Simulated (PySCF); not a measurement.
**C₆H₁₀FSi (doublet): density, localisation and related maps**

Input file:

```
{"job": {"kind": "epr", "basis": "pcH-1"}, "charge": 0, "multiplicity": 2}
C      2.094801    -1.372895     0.241558
C      2.335019     0.060921     0.284270
C      1.707177     1.192681     0.234608
Si    -0.182185     1.424654     0.037302
C     -1.039210     0.338110    -1.289721
C     -1.865566    -0.375838    -0.210973
F     -1.639902    -1.739830    -0.220117
C     -1.320739     0.276208     1.067670
H      2.479006    -1.840149     1.149012
H      1.029491    -1.612921     0.152409
H      2.618544    -1.810908    -0.608893
H      2.247702     2.127524     0.300623
H     -0.564224     2.839317     0.032118
H     -1.653540     0.835220    -2.035385
H     -0.393885    -0.364520    -1.811471
H     -2.945866    -0.255940    -0.336519
H     -2.097848     0.741066     1.668025
H     -0.817532    -0.456383     1.693837
```

Command:

```sh
OMP_NUM_THREADS=1 python probes_run.py task.json out
```

Geometry: GFN2-xTB.

These are results of PySCF, UKS B3LYP, pcH-1 on C F H Si, non-relativistic, mean-field spin-orbit, GIAO, not measurements.

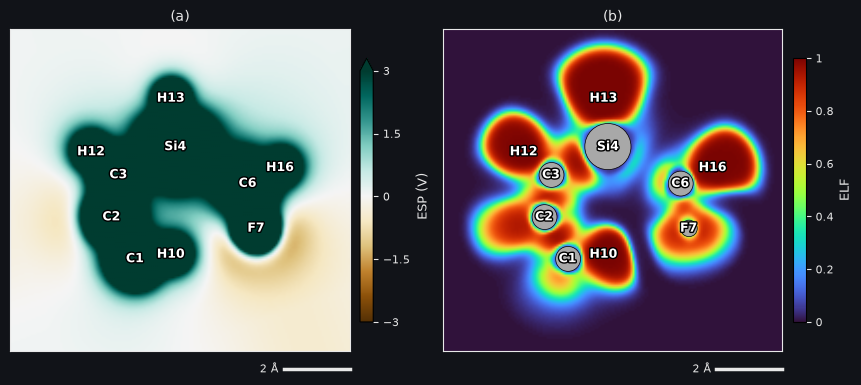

Figure 1. (a) molecular electrostatic potential; (b) electron localisation function on the plane of atoms C2, C3 and Si4. Grey discs cover the atomic cores in the ELF map.

Q: Describe what can be read from this map.

A: The plane passes through C, Si, F and H nuclei. C–C (1.30 Å): the ELF peaks at about 0.90 between the atoms (a short, multiple covalent bond). C–F (1.38 Å): the ELF peaks at about 0.85 between the atoms; a polar covalent bond. C–Si (1.91 Å): the ELF peaks at about 0.95 between the atoms; localised, covalent bonding. C–H (1.08 Å): the ELF climbs to about 1 towards the hydrogen, as it does in any bond to H: a covalent bond by its length. C–C (1.45 Å): the ELF peaks at about 0.95 between the atoms: a covalent bond. The ELF also peaks beside F7, away from the bonds: non-bonding electrons, paired or unpaired. In this plane, outside the dense part of the molecule, the potential is most negative (−1.3 V) near F7.

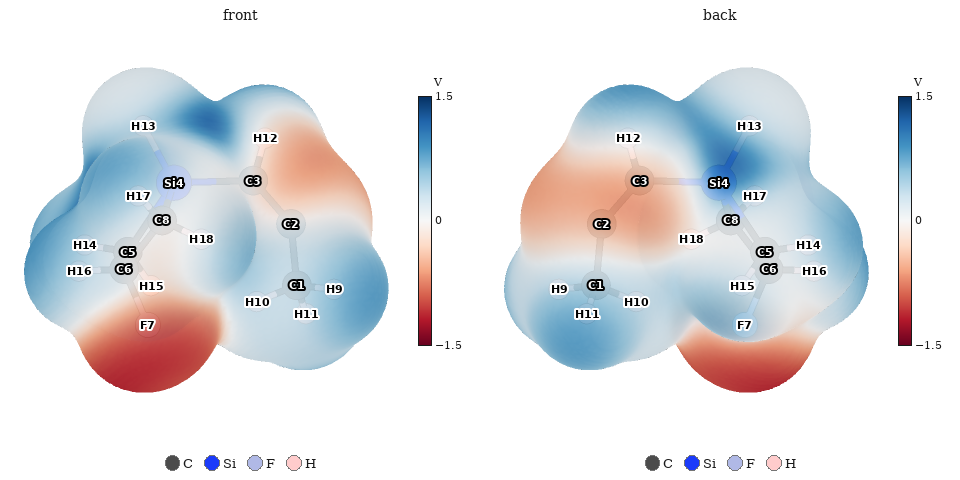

Figure 2. The electrostatic potential painted on the density surface at 0.002 e/bohr³, seen from the front and from behind; the colour scale runs from red (negative) to blue (positive).

Q: Which sites attract a positive test charge, and which a negative one?

A: A positive charge is drawn to the negative regions and a negative charge to the positive ones. The most negative region (about −1.1 V, or −25 kcal/mol for a unit charge) lies over F7, the most positive (about +1.1 V, or +25 kcal/mol for a unit charge) over Si4 and C6.

Time and hardware: the PySCF run behind this (18 atoms in its input) took 2.2 min on one thread of Arm Neoverse V2, with a peak memory of 0.98 GiB. The host was shared with other jobs.
